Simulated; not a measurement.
BH5O2: several calculations on one system

## 1. Relaxation

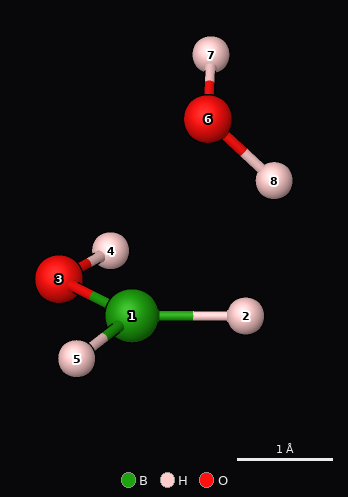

Starting structure of BH5O2. A ball-and-stick model, seen from a free direction.

The run was meant to prepare an end point of a later path (reaction) calculation, from a guessed geometry; whether the relaxed structure still is that end point isn't judged here.

These are results of RKS BLYP/6-31G*, not measurements.

Input
```yaml
crystal:
  periodic: [false, false, false]
  atoms:
    - { symbol: B, position_ang: [-0.094413, -0.29546, -0.130173] }
    - { symbol: H, position_ang: [-0.046509, -0.580423, 1.033852] }
    - { symbol: O, position_ang: [1.010789, -0.448915, -0.928425] }
    - { symbol: H, position_ang: [1.792798, -0.750971, -0.423503] }
    - { symbol: H, position_ang: [-1.116506, 0.001104, -0.679877] }
    - { symbol: O, position_ang: [-0.02031, 1.98164, 1.144459] }
    - { symbol: H, position_ang: [0.950709, 2.107995, 1.217727] }
    - { symbol: H, position_ang: [-0.172457, 1.16373, 1.68904] }
basis:
  gaussian: { orbitals: "6-31G*" }
hamiltonian:
  xc: blyp
relax:
  f_tol: 0.03
  max_steps: 50
```

Run as
```bash
dft run input.yaml --threads 1 --pin off --max-ram 2048MiB --backend cpu --events-out ev --progress --plain --runs-dir out
```

Q: Where does the relaxation end?

A: After 21 accepted moves (24 points after the start) the energy has fallen by 0.111 eV. The largest force component goes from 0.59 to 0.013 eV/Å. The line search rejected the trial steps at points 8, 11, 23 of the run, counted from 0. The forces were under the threshold at step 18 (counted from 0), but the run went on from there. The largest moves after the best rigid fit, 0.75 Å, are those of H7 and H8. By element the largest moves are H 0.75 Å, O 0.42 Å, B 0.10 Å. Near-neighbour distances that change, for instance: B1–O6 2.611 → 2.277 Å, B1–O3 1.372 → 1.391 Å, O6–H8 0.994 → 0.982 Å, B1–H2 1.199 → 1.209 Å.

The structure at the end:

```xyz
8

B    -0.1606   -0.2337   -0.0952
H    -0.3668   -0.9811    0.8320
O     1.1093   -0.1457   -0.6558
H     1.7561   -0.6767   -0.1485
H    -1.0487    0.2395   -0.7494
O    -0.0649    1.6260    1.2159
H     0.5648    2.0251    0.5754
H     0.5149    1.3253    1.9488
```

The end point in the same view:

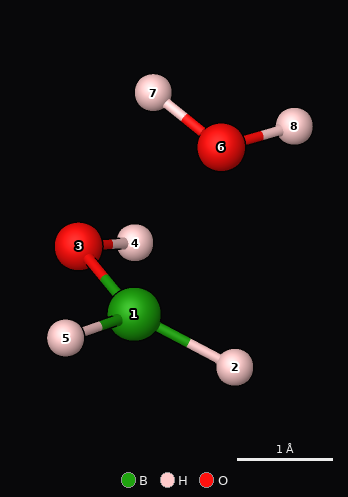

## 2. Relaxation

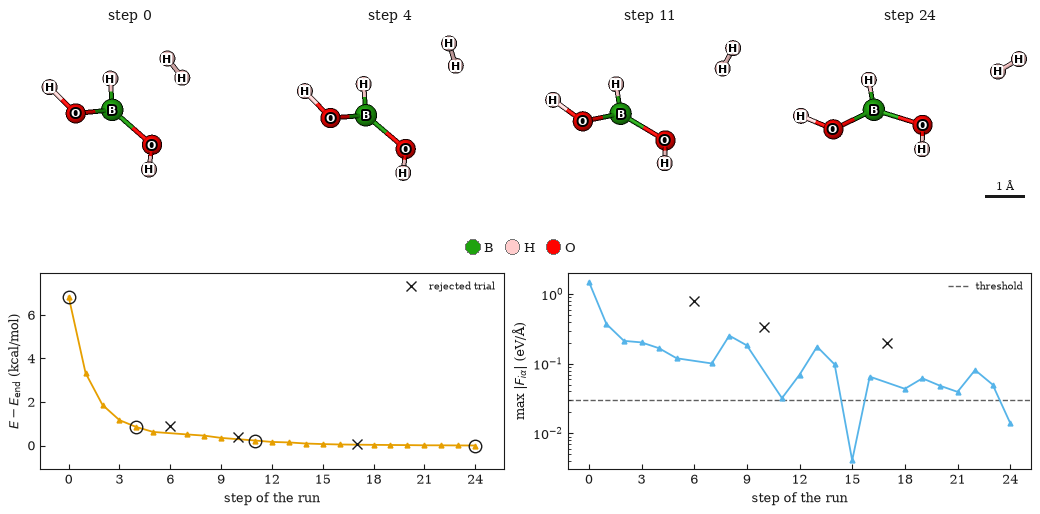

Frames of a relaxation of BH5O2, marked on the history of the run. Style: ball-and-stick. Shown at a tilt.

The run was meant to prepare an end point of a later path (reaction) calculation, from a guessed geometry; whether the relaxed structure still is that end point isn't judged here.

Level of theory: RKS BLYP/6-31G* in the program.

The input:
```yaml
crystal:
  periodic: [false, false, false]
  atoms:
    - { symbol: B, position_ang: [0.085993, 0.487761, -0.212034] }
    - { symbol: H, position_ang: [-0.011815, -0.427167, 2.008051] }
    - { symbol: O, position_ang: [1.347798, -0.015529, -0.438486] }
    - { symbol: H, position_ang: [1.314297, -0.883593, -0.886741] }
    - { symbol: H, position_ang: [-0.915787, -0.081496, -0.560746] }
    - { symbol: O, position_ang: [-0.071615, 1.731059, 0.389322] }
    - { symbol: H, position_ang: [0.803143, 2.12448, 0.596006] }
    - { symbol: H, position_ang: [-0.247914, 0.243186, 2.027729] }
basis:
  gaussian: { orbitals: "6-31G*" }
hamiltonian:
  xc: blyp
relax:
  f_tol: 0.03
  max_steps: 50
```

Run as
```bash
dft run input.yaml --threads 1 --pin off --max-ram 2048MiB --backend cpu --events-out ev --progress --plain --runs-dir out
```

Question: Describe the path.

Answer: The largest move after the best rigid fit is that of H2, 1.90 Å. By element the largest moves are H 1.90 Å, O 0.80 Å, B 0.49 Å. Near-neighbour distances that change, for instance: H2–H8 0.711 → 0.749 Å, B1–O6 1.390 → 1.373 Å. After 21 accepted moves (24 points after the start) the energy has fallen by 6.85 kcal/mol. The largest force component goes from 1.5 to 0.014 eV/Å. The line search rejected the trial steps at points 6, 10, 17 of the run, counted from 0. The forces were under the threshold at step 15 (counted from 0), but the run went on from there. Cost: 34 s on 1 thread of Arm Neoverse V1, on a shared host, peak memory 0.1 GiB. From step 0 to 4: H2 moves most (0.77 Å), energy −6.00 kcal/mol. From step 4 to 11: H2 moves most (0.59 Å), energy −0.62 kcal/mol. From step 11 to 24: H4 moves most (0.69 Å), energy −0.23 kcal/mol.

| step | E − E(0), kcal/mol | largest force component, eV/Å | note |
| --- | --- | --- | --- |
| 0 | 0.00 | 1.5172 |  |
| 1 | -3.51 | 0.3736 |  |
| 2 | -4.98 | 0.2138 |  |
| 3 | -5.68 | 0.2032 |  |
| 4 | -6.00 | 0.1674 |  |
| 5 | -6.22 | 0.1202 |  |
| 6 | -5.93 | 0.7905 | rejected |
| 7 | -6.34 | 0.1012 |  |
| 8 | -6.39 | 0.2545 |  |
| 9 | -6.50 | 0.1839 |  |
| 10 | -6.46 | 0.3329 | rejected |
| 11 | -6.62 | 0.0321 |  |
| 12 | -6.68 | 0.0696 |  |
| 13 | -6.70 | 0.1764 |  |
| 14 | -6.75 | 0.0980 |  |
| 15 | -6.78 | 0.0041 |  |
| 16 | -6.80 | 0.0655 |  |
| 17 | -6.77 | 0.1971 | rejected |
| 18 | -6.82 | 0.0438 |  |
| 19 | -6.82 | 0.0619 |  |
| 20 | -6.83 | 0.0484 |  |
| 21 | -6.84 | 0.0395 |  |
| 22 | -6.84 | 0.0814 |  |
| 23 | -6.84 | 0.0503 |  |
| 24 | -6.85 | 0.0141 |  |

Limits of the set-up: the start holds two separate molecules, 2.2 Å apart at their closest, whose relative position is a soft coordinate and is computed without a dispersion correction.

## 3. Path

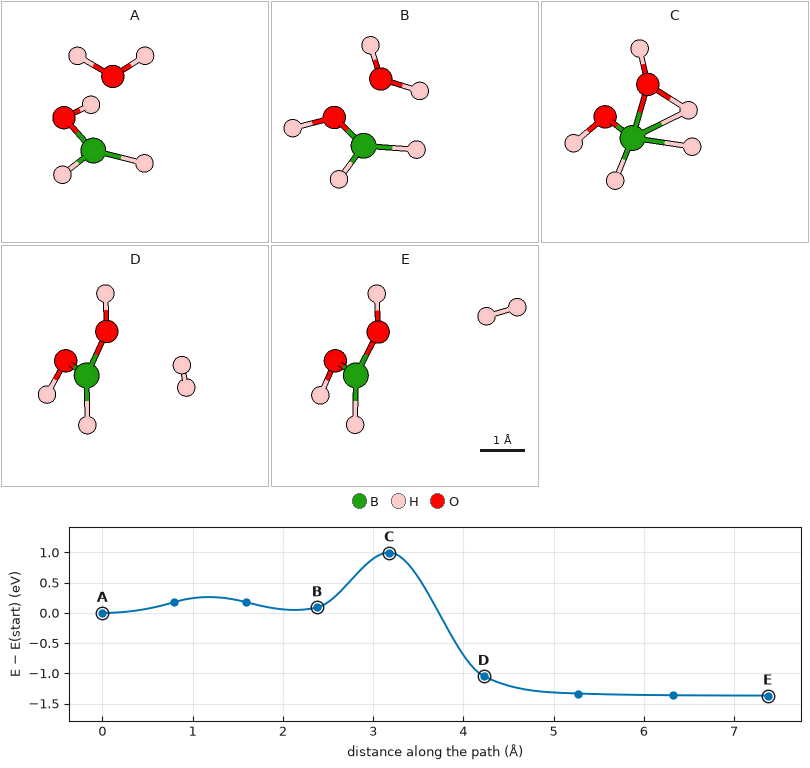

A nudged-elastic-band calculation for BH₅O₂, made up at the start of BH₃O and H$_{2}$O. Images are numbered from 0 (start) to 8 (end). Frames A to E are images 0, 3, 4, 5, 8. Style: ball-and-stick. Shown from a free direction.

The calculation used an electronic-structure code, RKS BLYP/6-31G*. Settings: 7 movable images; climbing image; force threshold 0.05 eV/Å; iteration limit 60; starting path through a guess of the saddle point.

**What happens along the path, and what is the barrier?**

The energy climbs by 1.00 eV to image 4 and then falls by 2.37 eV, so the end point sits at −1.37 eV. The profile has 2 maxima (images 2, 4) with a dip at image 3 (+0.09 eV), so the process runs in steps. The path has more than one stage, and so few images may leave a stage unresolved. Breaking: B–H (1.21 → 4.38 Å), H–O (0.98 → 2.63 Å). Forming: B–O (2.28 → 1.37 Å), H–H (2.71 → 0.75 Å). The band converged in 21 iterations. The largest component of the band force went from 110 to 0.037 eV/Å. The climbing image converged on the top of the path. Its vibrational analysis gives one imaginary mode (1344i cm⁻¹), as a transition state must have.

Limits of the set-up: the start holds two separate molecules, 2.3 Å apart at their closest, whose relative position is a soft coordinate and is computed without a dispersion correction.

The run took 3.1 min on 1 thread of Arm Neoverse V1, on a shared host, peak memory 0.097 GiB.
